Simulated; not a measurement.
## 1T-SrClBr monolayer in a perpendicular field

Aim: how the 1T-SrClBr monolayer screens a field along its normal, and what the field does to its bands. A positive field points along +c.

Program: an electronic-structure code. Level of theory: plane-wave DFT, PBE-D3(BJ), built-in PAW. Results are calculated unless marked as measured.

## Step 1: The structure

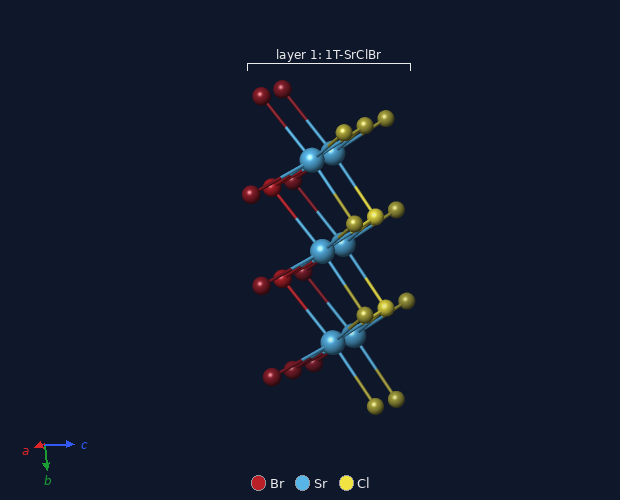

Start, viewed from the side, with the c axis across the page; bromine red, strontium blue, chlorine yellow. 1×2×1 cells are drawn. Some periodic images of atoms are drawn too.

The cell holds 3 atoms: 1 Br, 1 Sr and 1 Cl. Its edges and angles: a = 4.133 Å, b = 4.133 Å, c = 38.170 Å, α = 90.0°, β = 90.0°, γ = 120.0°. Vacuum lies along c.

## Step 2: Relaxation

The starting cell is a guess, so the in-plane lattice and the atoms are relaxed first, with the slab cut off from its images along the normal.

Input file input.yaml:

```yaml
crystal:
  lattice:
    - [4.133165, 0.0, 0.0]
    - [-2.0665825, 3.579425888, 0.0]
    - [0.0, 0.0, 38.1701222592]
  atoms:
    - { symbol: Br, position: [0.6666666667, 0.3333333333, 0.4532340736] }
    - { symbol: Sr, position: [0.0, 0.0, 0.5039395473] }
    - { symbol: Cl, position: [0.3333333333, 0.6666666667, 0.5467659264] }
  periodic: [true, true, false]
kpoints:
  mp_grid: { grid: [12, 12, 1] }
hamiltonian:
  xc: pbe
  dispersion: d3bj
scf:
  occupations: { method: fermi_dirac, width: 0.05 }
  convergence: { dr2_threshold: 1.0e-09 }
relax:
  f_tol: 0.004
  max_steps: 90
  cell: {}
output:
  write_potential: true
  write_density: true
  volumetric_format: npy
```

On the command line:

```
$ dft run input.yaml --threads 2 --pin off --max-ram 3072MiB --backend cpu --events-out ev --progress --plain --runs-dir out
```

Numbers of over 12 decimals in the logs are rounded to 6 here.

Log:

```text
Warning: relax.cell: scf.convergence.dr2_threshold = 1e-9 eV is looser than the 1.62912247083e-10 eV advised for a relaxation that steers and ends on the stress (1e-10 eV for each atom of the cell: 3, times the square of relax.cell.stress_2d_tol = 0.05 N/m over 13.6 Å (the atoms' height at the walk's start and 5 Å past either face), 3.685e-2 GPa, over a crystal's default 0.05). What an SCF threshold leaves in a stress goes as its square root, and in the free energy as the threshold itself, and one threshold admits the most on a small cell: [figures from the program's tests cut] Set scf.convergence.dr2_threshold to 1.62912247083e-10 eV or tighter. [rest of the remark cut]
Engine: dft, x86_64-unknown-linux-gnu
Pseudopotentials: kind: paw
Pseudopotential: Br, paw, valence charge 7, recommended cutoff 420 eV (normal), Br.paw
Pseudopotential: Sr, paw, valence charge 10, recommended cutoff 420 eV (normal), Sr.paw
Pseudopotential: Cl, paw, valence charge 7, recommended cutoff 420 eV (normal), Cl.paw
Functional definition: PBE
  parameter kappa = 0.804
  parameter beta = 0.066725
  exchange = pbe_x(kappa = kappa, mu = beta*pi^2/3)
  correlation = pbe_c(beta = beta)
Crystal: 3 atoms, lattice volume = 564.702 Å³
Basis set: ecut = 420 eV, 10879 PW (Γ), exchange–correlation on 60×60×512 points (8 copies of the dense FFT grid, shifted against one another)
Bands: 16, of which v1, the nominal top of the filled ones, is band 12 counted from 1 (11 counted from 0)
Symmetry: 6 space group operations
Space group: P3m1 (ITA 156), of the structure as read, at distance tolerance 8.3e-5 Å
k-points: 19 of 144 (time reversal used)
Non-local potential: Br, projectors of the file, l = 0: 2, l = 1: 2, l = 2: 2
Non-local potential: Sr, projectors of the file, l = 0: 3, l = 1: 2, l = 2: 2
Non-local potential: Cl, projectors of the file, l = 0: 2, l = 1: 2, l = 2: 2
PAW form: soft (Blöchl's): semilocal exchange-correlation on the pseudo side does not see the compensation charge
PAW one-centre angular grid: Br, 110 points (default); XC on 64 Gauss nodes
PAW one-centre angular grid: Sr, 110 points (default); XC on 64 Gauss nodes
PAW one-centre angular grid: Cl, 110 points (default); XC on 64 Gauss nodes
Initial density: superposition of atomic densities (neutral atoms: chi_scale 0, normalization atom), corrected by the library's trained network
Initial wavefunctions: pseudopotential atomic-orbital guess
Functional: x = pbe(κ = 0.804, μ = 0.219515), c = pbe(β = 0.066725)
SCF iter   1: F=—  HF=-7413.976460 eV  |F-HF|=—  |Δ(HF+E_count)|=         —  Δρ=3.42e-4  dr2=3.09e-3  ethr=1.77e-3  ⟨swp⟩=21.4  Hψ=4144  notcnv=0
preconditioner: auto → Resta (q_TF=auto, 1.612 Å⁻¹)  ε∞=1.3  [insulator: Δε(μ)=4.511 eV  Ē_g=13.532 eV  σ=0.050 eV  W_gap=1.00  n_scr=18 (ndim 8)  ℏωp=7.3 eV  f_vac=0.806  D(μ)=0.00/eV (n_scr^D=0)  ε∞_Penn≈1.3  vacuum switching on, ρ_ref=1.3e-2 e/Å³]
SCF iter   2: F=—  HF=-7413.978127 eV  |F-HF|=—  |Δ(HF+E_count)|=   1.67e-3  Δρ=2.08e-4  dr2=8.69e-4  ethr=1.29e-5  ⟨swp⟩=4.5  Hψ=1143  notcnv=0
SCF iter   3: F=—  HF=-7413.978487 eV  |F-HF|=—  |Δ(HF+E_count)|=   3.59e-4  Δρ=1.04e-4  dr2=2.24e-4  ethr=3.62e-6  ⟨swp⟩=2.2  Hψ=439  notcnv=0
SCF iter   4: F=—  HF=-7413.978830 eV  |F-HF|=—  |Δ(HF+E_count)|=   3.43e-4  Δρ=3.88e-5  dr2=1.39e-5  ethr=9.31e-7  ⟨swp⟩=2.7  Hψ=529  notcnv=0
SCF iter   5: F=—  HF=-7413.978892 eV  |F-HF|=—  |Δ(HF+E_count)|=   6.22e-5  Δρ=1.42e-5  dr2=3.28e-6  ethr=5.79e-8  ⟨swp⟩=3.5  Hψ=646  notcnv=0
SCF iter   6: F=—  HF=-7413.978900 eV  |F-HF|=—  |Δ(HF+E_count)|=   7.89e-6  Δρ=4.72e-6  dr2=8.70e-8  ethr=1.37e-8  ⟨swp⟩=2.8  Hψ=506  notcnv=0
SCF iter   7: F=—  HF=-7413.978992 eV  |F-HF|=—  |Δ(HF+E_count)|=   9.22e-5  Δρ=1.58e-6  dr2=9.04e-9  ethr=3.62e-10  ⟨swp⟩=3.5  Hψ=676  notcnv=0
SCF iter   8: F=-7413.978992 eV  HF=-7413.978992 eV  |F-HF|=3.79e-10  |Δ(HF+E_count)|=   2.36e-8  Δρ=1.81e-7  dr2=2.46e-10  ethr=4.17e-12  ⟨swp⟩=11.3  Hψ=3023  notcnv=0
SCF 1 converged in 8 iterations: F = -7413.978992 eV  dr2 = 2.46e-10
  greatest PAW one-centre occupation: 0.987 electrons in one spin orbital (limit 2), on the Sr atom at site 1 (counted from 0), in its partial waves of l = 0
relax step   1: F+E_penalty+E_count = -7413.97899198 eV  Δ(F+E_penalty+E_count) = +0.000e0 eV  max|allowed force component| = 5.764e-1 eV/Å  Δτ_max = 0.0000 Å  P = +1.277 N/m  Ω = 564.702 Å³  fix = [c, alpha, beta]  reactions: c +0.000 N/m  (8 SCF iters, accepted)
Crystal: 3 atoms, lattice volume = 591.569 Å³
Basis set: ecut = 420 eV, 11509 PW (Γ), exchange–correlation on 60×60×512 points (8 copies of the dense FFT grid, shifted against one another)
Initial density: handed on by an earlier stage of this run
Initial wavefunctions: those handed on with the density
iter 1 solved again at ethr=4.21e-4 eV; its pass at ethr=3.10e-3 eV (dr2=1.01e-1 eV) is discarded
SCF iter   1: F=—  HF=-7414.138582 eV  |F-HF|=—  |Δ(HF+E_count)|=         —  Δρ=2.38e-3  dr2=1.16e-1  ethr=4.21e-4  ⟨swp⟩=2.1  Hψ=3676  notcnv=0
eigensolver tolerance schedule calibrated: the retry pair's looser diagonalisation under-reported the residual by θ = 0.13 (0.15/decade); ethr = c·dr2/N_el runs at the constant in force after the calibration composes with the one it found (an armed cap, an earlier calibration), c = 4.6e-2
preconditioner: auto → Resta (q_TF=auto, 1.599 Å⁻¹)  ε∞=1.3  [insulator: Δε(μ)=5.053 eV  Ē_g=13.661 eV  σ=0.050 eV  W_gap=1.00  n_scr=18 (ndim 8)  ℏωp=7.2 eV  f_vac=0.815  D(μ)=0.00/eV (n_scr^D=0)  ε∞_Penn≈1.3  vacuum switching on, ρ_ref=1.4e-2 e/Å³]
SCF iter   2: F=—  HF=-7414.109904 eV  |F-HF|=—  |Δ(HF+E_count)|=   2.87e-2  Δρ=1.11e-3  dr2=1.19e-2  ethr=2.21e-4  ⟨swp⟩=5.9  Hψ=965  notcnv=0
SCF iter   3: F=—  HF=-7414.107097 eV  |F-HF|=—  |Δ(HF+E_count)|=   2.81e-3  Δρ=4.85e-4  dr2=1.53e-3  ethr=2.26e-5  ⟨swp⟩=3.5  Hψ=706  notcnv=0
SCF iter   4: F=—  HF=-7414.107047 eV  |F-HF|=—  |Δ(HF+E_count)|=   5.05e-5  Δρ=1.84e-4  dr2=5.89e-4  ethr=2.91e-6  ⟨swp⟩=2.8  Hψ=654  notcnv=0
SCF iter   5: F=—  HF=-7414.106935 eV  |F-HF|=—  |Δ(HF+E_count)|=   1.12e-4  Δρ=5.41e-5  dr2=1.30e-5  ethr=1.12e-6  ⟨swp⟩=3.3  Hψ=599  notcnv=0
SCF iter   6: F=—  HF=-7414.106942 eV  |F-HF|=—  |Δ(HF+E_count)|=   6.99e-6  Δρ=1.27e-5  dr2=9.76e-7  ethr=2.48e-8  ⟨swp⟩=3.0  Hψ=647  notcnv=0
SCF iter   7: F=—  HF=-7414.107047 eV  |F-HF|=—  |Δ(HF+E_count)|=   1.05e-4  Δρ=3.01e-6  dr2=4.60e-8  ethr=1.86e-9  ⟨swp⟩=2.9  Hψ=589  notcnv=0
SCF iter   8: F=—  HF=-7414.107047 eV  |F-HF|=—  |Δ(HF+E_count)|=   1.29e-8  Δρ=1.01e-6  dr2=4.59e-9  ethr=8.77e-11  ⟨swp⟩=3.0  Hψ=620  notcnv=0
[...]
SCF iter   2: F=—  HF=-7414.152444 eV  |F-HF|=—  |Δ(HF+E_count)|=   1.72e-4  Δρ=2.48e-4  dr2=4.81e-4  ethr=9.61e-6  ⟨swp⟩=2.0  Hψ=472  notcnv=0
SCF iter   3: F=—  HF=-7414.152528 eV  |F-HF|=—  |Δ(HF+E_count)|=   8.36e-5  Δρ=6.46e-5  dr2=3.92e-5  ethr=2.01e-6  ⟨swp⟩=3.0  Hψ=579  notcnv=0
SCF iter   4: F=—  HF=-7414.152526 eV  |F-HF|=—  |Δ(HF+E_count)|=   2.31e-6  Δρ=1.76e-5  dr2=1.85e-6  ethr=1.63e-7  ⟨swp⟩=3.0  Hψ=564  notcnv=0
SCF iter   5: F=—  HF=-7414.152627 eV  |F-HF|=—  |Δ(HF+E_count)|=   1.01e-4  Δρ=5.69e-6  dr2=5.84e-7  ethr=7.71e-9  ⟨swp⟩=3.0  Hψ=572  notcnv=0
SCF iter   6: F=—  HF=-7414.152627 eV  |F-HF|=—  |Δ(HF+E_count)|=   4.04e-8  Δρ=1.55e-6  dr2=2.27e-8  ethr=2.44e-9  ⟨swp⟩=2.6  Hψ=471  notcnv=0
SCF iter   7: F=—  HF=-7414.152627 eV  |F-HF|=—  |Δ(HF+E_count)|=   9.29e-9  Δρ=6.73e-7  dr2=2.66e-9  ethr=9.47e-11  ⟨swp⟩=2.9  Hψ=594  notcnv=0
SCF iter   8: F=-7414.152627 eV  HF=-7414.152627 eV  |F-HF|=4.52e-10  |Δ(HF+E_count)|=   2.90e-9  Δρ=2.17e-7  dr2=2.05e-10  ethr=4.17e-12  ⟨swp⟩=11.9  Hψ=2471  notcnv=0
SCF 3 converged in 8 iterations: F = -7414.152627 eV  dr2 = 2.05e-10
relax step   3: F+E_penalty+E_count = -7414.15262673 eV  Δ(F+E_penalty+E_count) = -4.558e-2 eV  max|allowed force component| = 1.365e-1 eV/Å  Δτ_max = 0.0450 Å  P = +1.124 N/m  Ω = 615.428 Å³  energy of the carried Pulay correction = -2.488e-4 eV  fix = [c, alpha, beta]  reactions: c +0.000 N/m  (8 SCF iters, accepted)
[...]
relax step   4: F+E_penalty+E_count = -7414.18412970 eV  Δ(F+E_penalty+E_count) = -3.150e-2 eV  max|allowed force component| = 2.257e-2 eV/Å  Δτ_max = 0.0498 Å  P = -0.029 N/m  Ω = 656.707 Å³  energy of the carried Pulay correction = -4.360e-4 eV  fix = [c, alpha, beta]  reactions: c -0.000 N/m  (8 SCF iters, accepted)
[...]
relax step   5: F+E_penalty+E_count = -7414.18422397 eV  Δ(F+E_penalty+E_count) = -9.427e-5 eV  max|allowed force component| = 6.547e-3 eV/Å  Δτ_max = 0.0049 Å  P = -0.006 N/m  Ω = 657.129 Å³  energy of the carried Pulay correction = -4.379e-4 eV  fix = [c, alpha, beta]  reactions: c -0.000 N/m  (6 SCF iters, accepted)
[...]
relax step   6: F+E_penalty+E_count = -7414.18423095 eV  Δ(F+E_penalty+E_count) = -6.976e-6 eV  max|allowed force component| = 2.857e-4 eV/Å  Δτ_max = 0.0017 Å  P = +0.001 N/m  Ω = 657.270 Å³  energy of the carried Pulay correction = -4.385e-4 eV  fix = [c, alpha, beta]  reactions: c +0.000 N/m  (5 SCF iters, accepted)
Initial wavefunctions: pseudopotential atomic-orbital guess (no wavefunctions were taken with the density)
iter 1 solved again at ethr=6.82e-6 eV; its pass at ethr=3.10e-3 eV (dr2=1.64e-3 eV) is discarded
SCF iter   1: F=—  HF=-7414.184562 eV  |F-HF|=—  |Δ(HF+E_count)|=         —  Δρ=3.82e-5  dr2=1.14e-6  ethr=6.82e-6  ⟨swp⟩=4.5  Hψ=5265  notcnv=0
eigensolver tolerance schedule: the retry pair's looser diagonalisation over-reported the residual by 1439.54 of it (diagonalisation noise at an unbounded share of the residual, at the tolerance the schedule requests for it); recorded, not acted on — ethr = c·dr2/N_el stays at c = 1.0e-1
preconditioner: auto → Resta (q_TF=auto, 1.571 Å⁻¹)  ε∞=1.3  [insulator: Δε(μ)=5.372 eV  Ē_g=13.551 eV  σ=0.050 eV  W_gap=1.00  n_scr=18 (ndim 8)  ℏωp=6.8 eV  f_vac=0.819  D(μ)=0.00/eV (n_scr^D=0)  ε∞_Penn≈1.3  vacuum switching on, ρ_ref=1.3e-2 e/Å³]
SCF iter   2: F=—  HF=-7414.184853 eV  |F-HF|=—  |Δ(HF+E_count)|=   2.91e-4  Δρ=1.92e-5  dr2=3.28e-7  ethr=4.74e-9  ⟨swp⟩=4.2  Hψ=914  notcnv=0
SCF iter   3: F=—  HF=-7414.184898 eV  |F-HF|=—  |Δ(HF+E_count)|=   4.51e-5  Δρ=4.75e-6  dr2=1.80e-7  ethr=1.37e-9  ⟨swp⟩=3.1  Hψ=639  notcnv=0
SCF iter   4: F=—  HF=-7414.184901 eV  |F-HF|=—  |Δ(HF+E_count)|=   3.20e-6  Δρ=9.73e-7  dr2=6.07e-9  ethr=7.48e-10  ⟨swp⟩=2.1  Hψ=430  notcnv=0
SCF iter   5: F=-7414.184901 eV  HF=-7414.184901 eV  |F-HF|=4.01e-10  |Δ(HF+E_count)|=   1.67e-7  Δρ=2.72e-7  dr2=4.85e-10  ethr=4.17e-12  ⟨swp⟩=16.1  Hψ=3358  notcnv=0
SCF 7 converged in 5 iterations: F = -7414.184901 eV  dr2 = 4.85e-10
  Residual-converged pass: ⟨swp⟩=1.1  Hψ=381  notcnv=0  max |occ|·‖R‖ = 7.0e-9 eV (tolerance 1.0e-8 eV)  dr2=4.85e-10  dr2_onsite=1.08e-11  max |Δocc| = 0.0e0
relax step   7: F+E_penalty+E_count = -7414.18490149 eV  Δ(F+E_penalty+E_count) = -6.705e-4 eV  max|allowed force component| = 3.585e-4 eV/Å  Δτ_max = 0.0000 Å  P = +0.008 N/m  Ω = 657.270 Å³  fix = [c, alpha, beta]  reactions: c +0.000 N/m  stress off target by 7.82e-3 N/m on what of the cell is left free  SCF on the basis re-selected at this cell (its energy is not comparable with the rows above)  (5 SCF iters)
basis re-selected at this cell: Δ(F+E_penalty+E_count) = -6.705e-4 eV, ΔP = +0.007 N/m vs the last step (what re-selecting the basis moved, of the pressure what is left beyond the Pulay correction that the steps carried, after the strain that the cell walked since its last selection, with what the two solves' SCF thresholds leave and, on support functions, any second-order correction that the steps lacked; it is no m [...]
WARN: The output density's exchange-correlation potential varies sharply where the density is thin. Do not read a vacuum level from v_tot or v_xc, or from such a field of the output density. On a cell that repeats whose density bears no net charge and no dipole along the vacuum's axis use v_es (v_loc + v_h of the components); under efield.dipole_correction with no amplitude use v_es + v_field, which holds any externa [...]
SCF converged after 5 iterations
Free energy (F): -7414.184901 eV
Harris-Foulkes:  -7414.184901 eV  (|F-HF|=4.01e-10)
Internal energy: -7414.184901 eV  (E = F + TS)
E sigma→0 (E₀):  -7414.184901 eV
Fermi energy:    -4.884717 eV
--- Per-component energies (eV) ---
  E_band       = -396.613243
  E_kinetic    = 540.215950
  E_local      = -25630.521645  (includes V_loc(G=0)·N_el)
  E_nonlocal   = 300.792660
  E_hartree    = 12415.442751
  E_xc         = -545.925261
  E_vxc        = -388.785868  (∫ρ·V_xc dr)
  E_paw        = -5600.624615  (= ΣΔE_a)
  E_vpaw       = -49.201066  (= ΣTr[D̂ρ^β])
  E_aug_tail   = 0.000089  (compensation charges beyond the density's cutoff)
  E_ewald      = 11106.851309
  E_disp       = -0.416140  (pairwise vdW)
  E_smearing   = -0.000000  (= −TS)
  E_closure    = 0.000000  (closes the sum)
  Σ components = -7414.184901   (vs F -7414.184901, Δ=0.00e0)
--- Forces (eV/Å), atoms counted from 1 ---
  atom   1  Br     0.00000000    -0.00000000     0.00025754
  atom   2  Sr    -0.00000000     0.00000000     0.00010056
  atom   3  Cl    -0.00000000     0.00000000    -0.00035874
  max |Σ_I F_I| component: 6.36e-7 eV/Å
--- 2D stress c σ (N/m, compression-positive) ---
        0.007819       0.000000      -0.000000
        0.000000       0.007819      -0.000000
       -0.000000      -0.000000       0.000000
  P = ½ c Tr σ = 0.0078 N/m
--- Band table (eV; the first three rows and the last of 19) ---
  k-point 0: bands = [... 8 lower, -8.8514, -7.8072, -7.6531, -7.6531, -2.2813, -1.1863, -1.1863, -0.9404]
  k-point 1: bands = [... 8 lower, -8.8426, -7.8127, -7.7046, -7.6739, -2.1287, -1.3012 (-1.3012°), -1.1042, -0.9010]
  k-point 2: bands = [... 8 lower, -8.8195, -7.9660, -7.7283, -7.7004, -1.7973 (-1.7973°), -1.4077 (-1.4077°), -0.8729, -0.8236]
  k-point 18: bands = [... 8 lower, -8.7215, -8.2141, -8.0798, -7.9037, -1.0334, -1.0131, -0.6360, 0.6380]
  ° read free of the cell's end (the report's vacuum.weakly_bound_levels)
--- Relaxed structure (6 steps of the walk, 6 accepted, 1 SCFs on fresh bases) ---
  F+E_penalty+E_count = -7414.18490149 eV   max|allowed force component| = 3.585e-4 eV/Å   (the final SCF, on the basis selected at the relaxed cell)
  cell:  # Å, volume = 657.2699 Å³
    - [4.459075, 0.0, 0]
    - [-2.229538, 3.861672, 0]
    - [0, 0, 38.1701222592]
  atoms:
    - { symbol: Br, position: [0.666667, 0.333333, 0.460791] }
    - { symbol: Sr, position: [0, -1.4100691850400175e-19, 0.503582] }
    - { symbol: Cl, position: [0.333333, 0.666667, 0.539567] }
```

The job ended after 2.8 min (2 threads of AMD EPYC (Zen 3), shared host; peak memory 0.77 GiB).

The steps of the relaxation:

| step | energy less that of the first step (eV) | largest force component (eV/Å) | volume (Å³) |
| --- | --- | --- | --- |
| 1 | 0.0000 | 0.5764 | 564.70 |
| 2 | -0.1281 | 0.1329 | 591.57 |
| 3 | -0.1736 | 0.1365 | 615.43 |
| 4 | -0.2051 | 0.0226 | 656.71 |
| 5 | -0.2052 | 0.0065 | 657.13 |
| 6 | -0.2052 | 0.0003 | 657.27 |
| 7* | -0.2059 | 0.0004 | 657.27 |

Relaxation steps marked * repeat the geometry before them on a plane-wave basis chosen anew for their cell, so energy and pressure can jump there.

The run keeps the 6 symmetry operations that it works with, so distortions that break them were not tested.

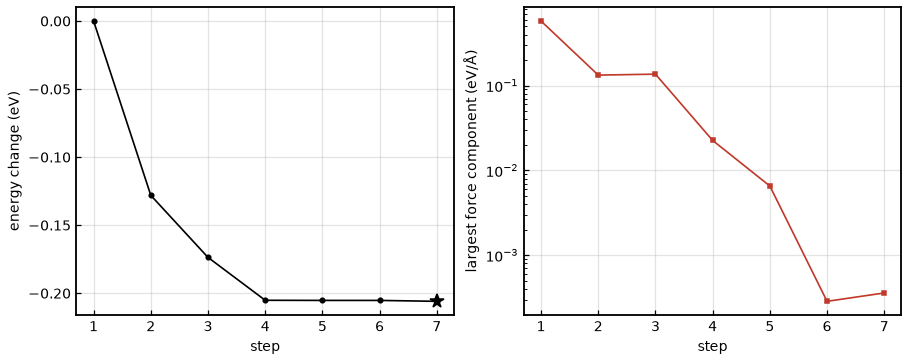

Energy and largest force along the relaxation. Stars mark steps on a basis chosen anew.

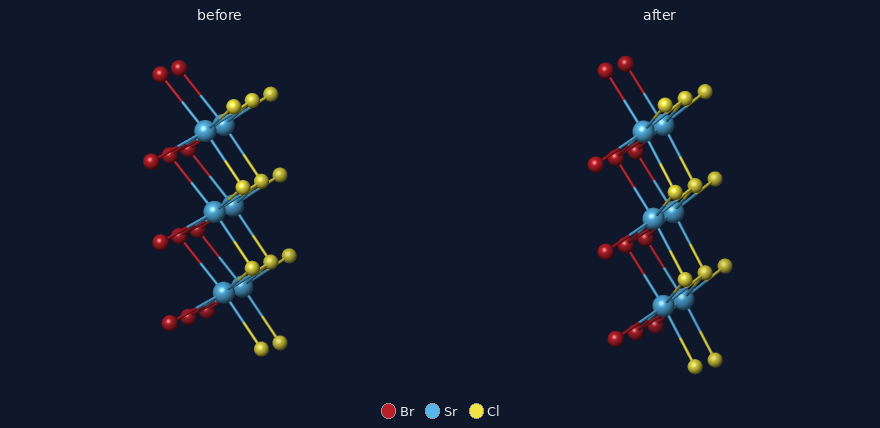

The structure before and after the relaxation, drawn at the same scale.

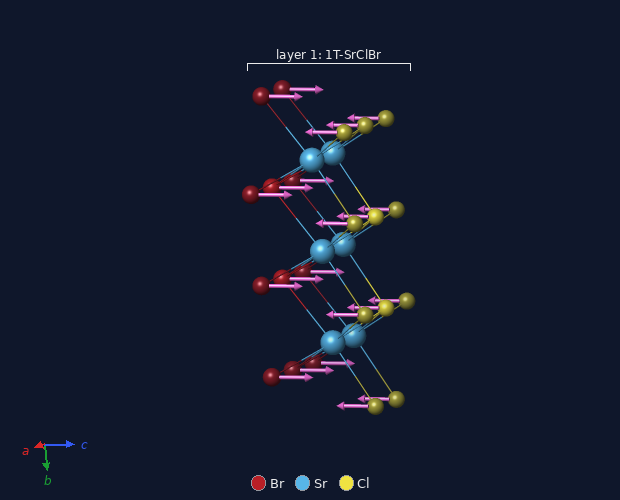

Displacements in the relaxation, exaggerated, measured against the changing cell; the longest in the cell stands for 0.29 Å. 1×2×1 cells are drawn. Some periodic images of atoms are drawn too.

| cell as run | before | after | change |
| --- | --- | --- | --- |
| a (Å) | 4.133 | 4.459 | +7.9 % |
| b (Å) | 4.133 | 4.459 | +7.9 % |

The atoms that moved most (Å, along periodic axes as changes of fractional coordinates times the final cell, across vacuum about the mean position):

| atom | dx | dy | dz | length |
| --- | --- | --- | --- | --- |
| Br1 | 0.000 | 0.000 | 0.288 | 0.288 |
| Cl3 | 0.000 | 0.000 | -0.275 | 0.275 |
| Sr2 | 0.000 | 0.000 | -0.014 | 0.014 |

Final coordinates:

```
Br Sr Cl
1.0
     4.45908    0.00000    0.00000
    -2.22954    3.86167    0.00000
     0.00000    0.00000   38.17012
Br Sr Cl
1 1 1
Direct
  0.66667 0.33333 0.46079
  0.00000 0.00000 0.50358
  0.33333 0.66667 0.53957
```

This step gave:

| Item | Value |
| --- | --- |
| gap on the k-mesh | 5.372 eV |

The lattice constant a goes from 4.133 to 4.459 Å.

(Continued in part 2 of 2.)

[Logs are printed without paths, hosts, clocks, repeated set-up lines and the standing remarks that a program may print on its own settings, such as how far it seeks lower states.]

[Hosts, paths, dates, database ids (printed as entryN), source tags and the programs' standing remarks are cut or masked in the printed files.]

[Maps of the electrostatic potential energy from the program leave out the sawtooth potential of an applied field or a dipole correction, so their vacuum need not be flat; planar profiles and work functions include it.]
